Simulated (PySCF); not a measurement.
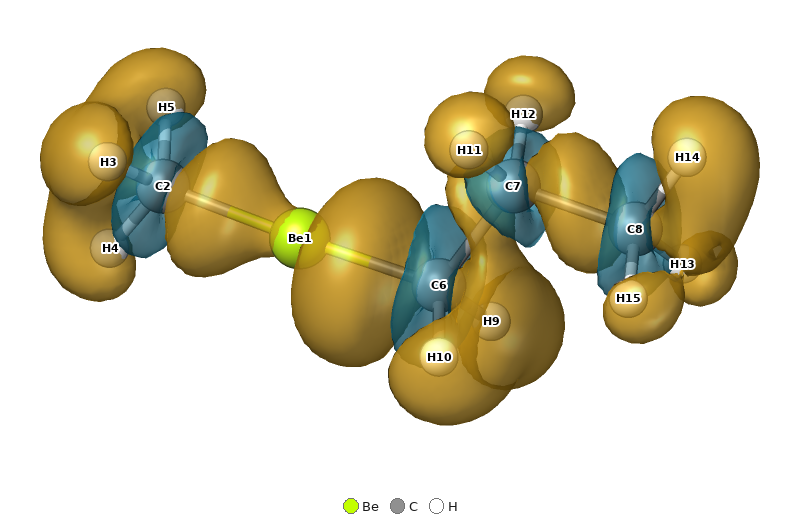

*BeMe(nPr) (C$_{4}$H$_{10}$Be). Fukui function f⁻ = ρ(N) − ρ(N−1) at fixed geometry, surfaces at ±0.015 e/Å³ (yellow positive, teal negative).*

Method: r2SCAN/def2-SVPD; geometry: GFN2-xTB; program: PySCF. No frequency check shows the geometry to be a minimum.

### On which atoms does the density change most on removal of an electron?

f⁻ (Hirshfeld-condensed) is largest on C6 (0.15), Be1 (0.14) and C2 (0.10); the vertical ionisation energy is 9.49 eV (the stability of the cation's solution wasn't checked). Condensed values hint at sites of electrophilic attack but needn't mark the atom that reacts. Shares this close don't rank the sites. Orbital relaxation makes it negative in places (0.21 e in all).

Timing: the PySCF run behind this (15 atoms in its input) took 7.5 min of wall time on one thread of Arm Neoverse V1. The host was shared, so the time is rough.
